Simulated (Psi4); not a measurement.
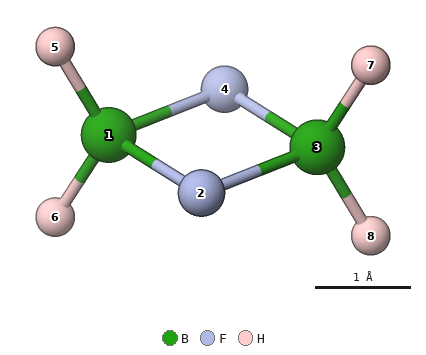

Figure 1. The structure (ball-and-stick view, seen at an oblique angle; atoms are numbered from 1 in the order of the input). Bond lengths as drawn: B–F 1.54 Å and B–H 1.19 Å.

**B2H4F2: energy and gradient calculation**

B2H4F2, multiplicity 3, SMILES [BH2-]1[F+][BH2-][F+]1, computed with BHLYP/cc-pVDZ, UKS (Psi4 1.11).

The geometry is that of the parent species in another charge or spin state. The geometry comes from this level: PBE0-D4/def2-TZVP.

## The input (calc.py)
```python
import psi4

psi4.set_memory('2200 MB')
psi4.set_num_threads(1)
psi4.core.set_output_file('psi4.out', False)

mol = psi4.geometry("""
0 3
B     -0.92218635     1.79013756    -0.55520154
F      1.20432246     1.01289320     1.26725034
B      0.92218635    -1.78994859     0.55539051
F     -1.20337760    -1.01270423    -1.26819520
H     -0.06803014     2.94287049    -2.28713553
H     -2.72158356     2.47251766     0.60849181
H      2.72158356    -2.47384047    -0.60773592
H      0.06689630    -2.94192563     2.28713553
units au
symmetry c1
no_reorient
no_com
""")

psi4.set_options({
    'basis': 'cc-pVDZ',
    'reference': 'uks',
    'puream': True,
    'e_convergence': 1e-09,
    'd_convergence': 1e-08,
    'scf_type': 'pk',
    'dft_radial_points': 99,
    'dft_spherical_points': 590,
    'maxiter': 100,
})

e, wfn = psi4.gradient('BHHLYP', molecule=mol, return_wfn=True)
print('gradient / Eh bohr^-1')
print(e.np.round(6))
print(f'energy = {wfn.energy():.10f} Eh')
```

Run on 1 thread of Intel Xeon (Granite Rapids), 32 GiB of memory available, shared host.

Launched with:
```bash
python calc.py
```

## Log
```
gradient() will perform analytic gradient computation.

   => Loading Basis Set <=

    Name: CC-PVDZ
    Role: ORBITAL
    Keyword: BASIS

         ---------------------------------------------------------
                                   SCF
                              UKS Reference
                        1 Threads,   2098 MiB Core
         ---------------------------------------------------------

  ==> Geometry <==

    Molecular point group: c1
    Full point group: C1

    Geometry (in Bohr), charge = 0, multiplicity = 3:

       Center              X                  Y                   Z               Mass
    ------------   -----------------  -----------------  -----------------  -----------------
         B           -0.922186350000     1.790137560000    -0.555201540000    11.009305360000
         F            1.204322460000     1.012893200000     1.267250340000    18.998403162730
         B            0.922186350000    -1.789948590000     0.555390510000    11.009305360000
         F           -1.203377600000    -1.012704230000    -1.268195200000    18.998403162730
         H           -0.068030140000     2.942870490000    -2.287135530000     1.007825032230
         H           -2.721583560000     2.472517660000     0.608491810000     1.007825032230
         H            2.721583560000    -2.473840470000    -0.607735920000     1.007825032230
         H            0.066896300000    -2.941925630000     2.287135530000     1.007825032230

  Running in c1 symmetry.

  Rotational constants: A =      0.39585  B =      0.35230  C =      0.20658 [cm^-1]
  Rotational constants: A =  11867.35064  B =  10561.59708  C =   6193.02879 [MHz]
  Nuclear repulsion =  118.500675984207220

  Charge       = 0
  Multiplicity = 3
  Electrons    = 32
  Nalpha       = 17
  Nbeta        = 15

  ==> Algorithm <==

  SCF Algorithm Type is PK.
  DIIS enabled.
  MOM disabled.
  Fractional occupation disabled.
  Guess Type is SAD.
  Energy threshold   = 1.00e-09
  Density threshold  = 1.00e-08
  Integral threshold = 1.00e-12

  ==> Primary Basis <==

  Basis Set: CC-PVDZ
    Blend: CC-PVDZ
    Number of shells: 36
    Number of basis functions: 76
    Number of Cartesian functions: 80
    Spherical Harmonics?: true
    Max angular momentum: 2

  ==> DFT Potential <==

   => LibXC <=

    Version 7.1.2

   => Composite Functional: BHANDHLYP <=

    BHandHLYP Hyb-GGA Exchange-Correlation Functional

    Defined through Gaussian implementation.

    Deriv               =              1
    GGA                 =           TRUE
    Meta                =          FALSE

    Exchange Hybrid     =           TRUE
    MP2 Hybrid          =          FALSE

   => Exchange Functionals <=

    0.5000         Becke 88

   => Exact (HF) Exchange <=

    0.5000               HF

   => Correlation Functionals <=

    1.0000   Lee, Yang & Parr

   => LibXC Density Thresholds  <==

    XC_HYB_GGA_XC_BHANDHLYP:  1.00E-15

   => Molecular Quadrature <=

    Radial Scheme          =       TREUTLER
    Pruning Scheme         =           NONE
    Nuclear Scheme         =       TREUTLER

    Blocking Scheme        =         OCTREE
    BS radius alpha        =              1
    Pruning alpha          =              1
    Radial Points          =             99
    Spherical Points       =            590
    Total Points           =         443160
    Total Blocks           =           3188
    Max Points             =            256
    Max Functions          =             76
    Weights Tolerance      =       1.00E-15

  ==> Integral Setup <==

  Using in-core PK algorithm.
   Calculation information:
      Number of atoms:                   8
      Number of AO shells:              36
      Number of primitives:            108
      Number of atomic orbitals:        80
      Number of basis functions:        76

      Integral cutoff                 1.00e-12
      Number of threads:                 1

  Performing in-core PK
  Using 8564402 doubles for integral storage.
  We computed 221886 shell quartets total.
  Whereas there are 222111 unique shell quartets.

  ==> DiskJK: Disk-Based J/K Matrices <==

    J tasked:                  Yes
    K tasked:                  Yes
    wK tasked:                  No
    Memory [MiB]:              670
    Schwarz Cutoff:          1E-12

  Cached 100.0% of DFT collocation blocks in 0.882 [GiB].

  Minimum eigenvalue in the overlap matrix is 6.8990612439E-03.
  Reciprocal condition number of the overlap matrix is 1.4258698798E-03.
    Using symmetric orthogonalization.

  ==> Pre-Iterations <==

  SCF Guess: Superposition of Atomic Densities via on-the-fly atomic UHF (no occupation information).

   -------------------------
    Irrep   Nso     Nmo
   -------------------------
     A         76      76
   -------------------------
    Total      76      76
   -------------------------

  ==> Iterations <==

                        Total Energy        Delta E     RMS |[F,P]|

   @UKS iter SAD:  -251.02882715381037   -2.51029e+02   0.00000e+00
   @UKS iter   1:  -251.41782170320937   -3.88995e-01   2.68750e-03 ADIIS/DIIS
   @UKS iter   2:  -251.43993763255065   -2.21159e-02   1.45306e-03 ADIIS/DIIS
   @UKS iter   3:  -251.44435248355458   -4.41485e-03   4.86005e-04 ADIIS/DIIS
   @UKS iter   4:  -251.44482698369794   -4.74500e-04   1.48555e-04 ADIIS/DIIS
   @UKS iter   5:  -251.44489700918336   -7.00255e-05   3.39739e-05 DIIS
   @UKS iter   6:  -251.44490351350714   -6.50432e-06   9.24481e-06 DIIS
   @UKS iter   7:  -251.44490428749330   -7.73986e-07   5.06969e-06 DIIS
   @UKS iter   8:  -251.44490438127616   -9.37829e-08   2.60996e-06 DIIS
   @UKS iter   9:  -251.44490441832369   -3.70475e-08   2.62372e-07 DIIS
   @UKS iter  10:  -251.44490441922989   -9.06198e-10   1.76736e-07 DIIS
   @UKS iter  11:  -251.44490441952621   -2.96325e-10   1.17645e-07 DIIS
   @UKS iter  12:  -251.44490441999093   -4.64723e-10   1.11250e-07 DIIS
   @UKS iter  13:  -251.44490441966130    3.29635e-10   1.02604e-07 DIIS
   @UKS iter  14:  -251.44490441813610    1.52519e-09   2.09714e-08 DIIS
   @UKS iter  15:  -251.44490441810652    2.95870e-11   2.38654e-09 DIIS
  Energy and wave function converged.

  ==> Post-Iterations <==

   Electrons on quadrature grid:
      Nalpha   =   17.0000016609 ; deviation = 1.661e-06
      Nbeta    =   15.0000009602 ; deviation = 9.602e-07
      Ntotal   =   32.0000026211 ; deviation = 2.621e-06

   @Spin Contamination Metric:   6.985475914E-03
   @S^2 Expected:                2.000000000E+00
   @S^2 Observed:                2.006985476E+00
   @S   Expected:                1.000000000E+00
   @S   Observed:                1.000000000E+00

    Orbital Energies [Eh]
    ---------------------

    Alpha Occupied:

       1A    -25.413624     2A    -25.413604     3A     -7.177516
       4A     -7.177437     5A     -1.481294     6A     -1.424865
       7A     -0.750733     8A     -0.739933     9A     -0.671696
      10A     -0.671025    11A     -0.604145    12A     -0.581160
      13A     -0.576820    14A     -0.508465    15A     -0.475141
      16A     -0.437568    17A     -0.089345

    Alpha Virtual:

      18A      0.086887    19A      0.099862    20A      0.154704
      21A      0.174626    22A      0.184267    23A      0.221125
      24A      0.231009    25A      0.253493    26A      0.338886
      27A      0.355076    28A      0.359352    29A      0.367636
      30A      0.435242    31A      0.472935    32A      0.569203
      33A      0.594759    34A      0.667790    35A      0.668394
      36A      0.669977    37A      0.674535    38A      0.729054
      39A      0.770615    40A      0.984087    41A      1.087818
      42A      1.108933    43A      1.109775    44A      1.118027
      45A      1.217635    46A      1.266976    47A      1.327240
      48A      1.414567    49A      1.447962    50A      1.512720
      51A      1.528429    52A      1.621528    53A      1.649089
      54A      1.699240    55A      1.714218    56A      1.746116
      57A      1.830408    58A      1.910464    59A      1.963161
      60A      2.106038    61A      2.213846    62A      2.277996
      63A      2.396649    64A      2.411269    65A      2.418657
      66A      2.659532    67A      3.616398    68A      3.711422
      69A      3.779376    70A      3.781174    71A      3.829831
      72A      3.836084    73A      3.867695    74A      3.931635
      75A      3.972349    76A      3.992008

    Beta Occupied:

       1A    -25.405507     2A    -25.405482     3A     -7.172049
       4A     -7.172016     5A     -1.462134     6A     -1.403308
       7A     -0.731068     8A     -0.729888     9A     -0.659392
      10A     -0.627132    11A     -0.571631    12A     -0.550279
      13A     -0.517357    14A     -0.468876    15A     -0.389644

    Beta Virtual:

      16A     -0.257680    17A      0.062019    18A      0.106446
      19A      0.133909    20A      0.162103    21A      0.191336
      22A      0.195089    23A      0.237823    24A      0.243378
      25A      0.264072    26A      0.355585    27A      0.363686
      28A      0.387571    29A      0.400747    30A      0.443776
      31A      0.492108    32A      0.590196    33A      0.609870
      34A      0.690092    35A      0.690371    36A      0.692714
      37A      0.706457    38A      0.771646    39A      0.782959
      40A      1.007593    41A      1.103729    42A      1.120905
      43A      1.124197    44A      1.145240    45A      1.244055
      46A      1.291335    47A      1.350535    48A      1.436877
      49A      1.462712    50A      1.521909    51A      1.543035
      52A      1.640708    53A      1.675457    54A      1.707415
      55A      1.734390    56A      1.769273    57A      1.849978
      58A      1.929306    59A      1.984858    60A      2.123805
      61A      2.232347    62A      2.301847    63A      2.420074
      64A      2.420372    65A      2.439534    66A      2.672856
      67A      3.620481    68A      3.728557    69A      3.792877
      70A      3.801557    71A      3.845319    72A      3.850912
      73A      3.884678    74A      3.934076    75A      3.976556
      76A      4.001167

    Final Occupation by Irrep:
              A
    DOCC [    15 ]
    SOCC [     2 ]
    NA   [    17 ]
    NB   [    15 ]

  @UKS Final Energy:  -251.44490441810652

   => Energetics <=

    Nuclear Repulsion Energy =            118.5006759842072199
    One-Electron Energy =                -581.0959619355011228
    Two-Electron Energy =                 226.9082479561899106
    DFT Exchange-Correlation Energy =     -15.7578664230024934
    Empirical Dispersion Energy =           0.0000000000000000
    VV10 Nonlocal Energy =                  0.0000000000000000
    Total Energy =                       -251.4449044181065176

  UHF NO Occupations:
  HONO-2 :   15  A 1.9991198
  HONO-1 :   16  A 1.0000000
  HONO-0 :   17  A 1.0000000
  LUNO+0 :   18  A 0.0008802
  LUNO+1 :   19  A 0.0006706
  LUNO+2 :   20  A 0.0005394
  LUNO+3 :   21  A 0.0005391

Computation Completed

Properties will be evaluated at   0.000000,   0.000000,   0.000000 [a0]

Properties computed using the SCF density matrix

 Multipole Moments:

 ------------------------------------------------------------------------------------
     Multipole            Electronic (a.u.)      Nuclear  (a.u.)        Total (a.u.)
 ------------------------------------------------------------------------------------

 L = 1.  Multiply by 2.5417464519 to convert [e a0] to [Debye]
 Dipole X            :         -0.0073385            0.0073699            0.0000314
 Dipole Y            :         -0.0026014            0.0022676           -0.0003338
 Dipole Z            :          0.0069496           -0.0068030            0.0001466
 Magnitude           :                                                    0.0003659

 ------------------------------------------------------------------------------------

	total time  =         16 seconds =       0.27 minutes

         ------------------------------------------------------------
                                   SCF GRAD
         ------------------------------------------------------------

  ==> Geometry <==

    Molecular point group: c1
    Full point group: C1

    Geometry (in Bohr), charge = 0, multiplicity = 3:

       Center              X                  Y                   Z               Mass
    ------------   -----------------  -----------------  -----------------  -----------------
         B           -0.922186350000     1.790137560000    -0.555201540000    11.009305360000
         F            1.204322460000     1.012893200000     1.267250340000    18.998403162730
         B            0.922186350000    -1.789948590000     0.555390510000    11.009305360000
         F           -1.203377600000    -1.012704230000    -1.268195200000    18.998403162730
         H           -0.068030140000     2.942870490000    -2.287135530000     1.007825032230
         H           -2.721583560000     2.472517660000     0.608491810000     1.007825032230
         H            2.721583560000    -2.473840470000    -0.607735920000     1.007825032230
         H            0.066896300000    -2.941925630000     2.287135530000     1.007825032230

  Nuclear repulsion =  118.500675984207220

  ==> Basis Set <==

  Basis Set: CC-PVDZ
    Blend: CC-PVDZ
    Number of shells: 36
    Number of basis functions: 76
    Number of Cartesian functions: 80
    Spherical Harmonics?: true
    Max angular momentum: 2

  ==> DirectJKGrad: Integral-Direct SCF Gradients <==

    Gradient:                    1
    J tasked:                  Yes
    K tasked:                  Yes
    wK tasked:                  No
    Integrals threads:           1
    Schwarz Cutoff:          1E-12

  ==> DFT Potential <==

   => LibXC <=

    Version 7.1.2

   => Composite Functional: BHANDHLYP <=

    BHandHLYP Hyb-GGA Exchange-Correlation Functional

    Defined through Gaussian implementation.

    Deriv               =              1
    GGA                 =           TRUE
    Meta                =          FALSE

    Exchange Hybrid     =           TRUE
    MP2 Hybrid          =          FALSE

   => Exchange Functionals <=

    0.5000         Becke 88

   => Exact (HF) Exchange <=

    0.5000               HF

   => Correlation Functionals <=

    1.0000   Lee, Yang & Parr

   => LibXC Density Thresholds  <==

    XC_HYB_GGA_XC_BHANDHLYP:  1.00E-15

   => Molecular Quadrature <=

    Radial Scheme          =       TREUTLER
    Pruning Scheme         =           NONE
    Nuclear Scheme         =       TREUTLER

    Blocking Scheme        =         OCTREE
    BS radius alpha        =              1
    Pruning alpha          =              1
    Radial Points          =             99
    Spherical Points       =            590
    Total Points           =         443160
    Total Blocks           =           3188
    Max Points             =            256
    Max Functions          =             76
    Weights Tolerance      =       1.00E-15

  -Total Gradient:
     Atom            X                  Y                   Z
    ------   -----------------  -----------------  -----------------
       1        0.010099136087    -0.019544724413     0.006160453189
       2        0.008637897621     0.007335691303     0.009076851163
       3       -0.010170718454     0.019510711970    -0.006066526810
       4       -0.008624448637    -0.007313818495    -0.009121707296
       5        0.000183445156    -0.012929710824     0.010145988889
       6        0.012061234677    -0.010831847899    -0.002809453595
       7       -0.012025079555     0.010830315850     0.002784244506
       8       -0.000161730535     0.012943341579    -0.010169551372

	total time  =          5 seconds =       0.08 minutes
```

## Standard output
```
gradient / Eh bohr^-1
[[ 0.010099 -0.019545  0.00616 ]
 [ 0.008638  0.007336  0.009077]
 [-0.010171  0.019511 -0.006067]
 [-0.008624 -0.007314 -0.009122]
 [ 0.000183 -0.01293   0.010146]
 [ 0.012061 -0.010832 -0.002809]
 [-0.012025  0.01083   0.002784]
 [-0.000162  0.012943 -0.01017 ]]
energy = -251.4449044181 Eh
```

## Summary

```csv
quantity,value
outcome,converged
total energy,−251.444904 hartree
basis functions,76
largest force,1.175 eV/Å
⟨S²⟩,2.007
dipole moment,0.00 D
wall time,22 s
peak memory,1.2 GiB
```
